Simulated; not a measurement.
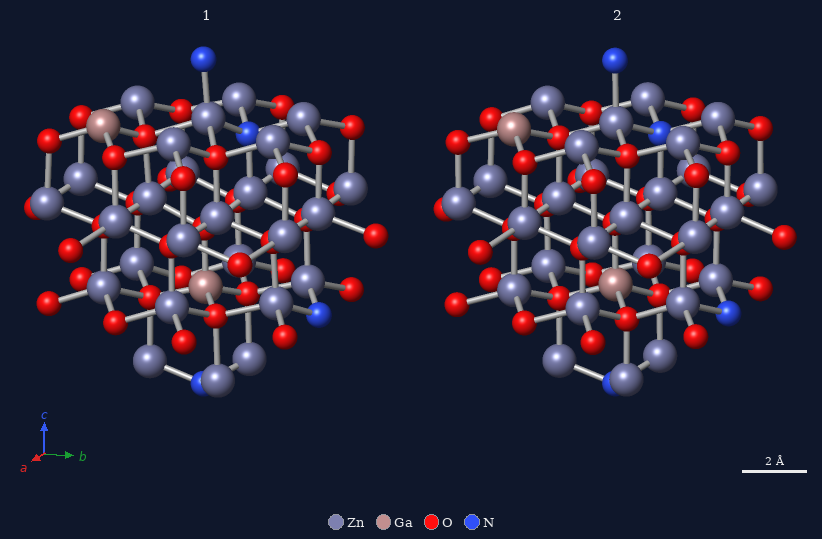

Two geometries of a crystal of Zn$_{45}$Ga$_{3}$O$_{45}$N$_{3}$ (a generated structure, set up in P1), drawn at one scale. One is the start of a relaxation, the other its converged end. A ball-and-stick model of the atoms within 5.8 Å of the atom that moves most (axes of the cell of the calculation (origin shifted)), seen slightly off an axis.

The calculation used DFT, PBEsol, PAW, plane waves. Settings: plane-wave cutoff 420 eV; k-point mesh 1 × 1 × 1; mesh shifted by (0.5, 0.5, 0.5); no spin polarisation; cell relaxed at fixed alpha, beta, gamma; force threshold 0.03 eV/Å; at most 80 steps.

### Which geometry has the lower energy?

Structure 1 is the relaxed one. An O atom moves most relative to the cell: 0.18 Å along −c. Largest moves by element: O 0.18 Å, Zn 0.16 Å, Ga 0.09 Å, N 0.08 Å. The volume changes by +0.3 %, with a 9.681 → 9.634 Å (−0.5 %), b 11.179 → 11.218 Å (+0.3 %), c 10.426 → 10.471 Å (+0.4 %). Near-neighbour distances that change, for instance: O–Zn 1.984 → 2.177 Å, N–Zn 2.043 → 1.896 Å, O–Zn 1.941 → 2.086 Å, Ga–O 1.991 → 1.858 Å. Bond angles that change, for instance: N–Zn–N 110.6° → 119.6°, O–Zn–O 109.3° → 117.7°, O–Zn–O 109.7° → 101.4°. The space group stays P1 (No. 1). After 5 geometry steps the energy has fallen by 35.5 meV per atom. Largest force component: 2 eV/Å at the start, 0.009 eV/Å at the end. The pressure goes from 0.46 to 0.02 GPa. The run took about 10 s of wall time on a shared GPU.
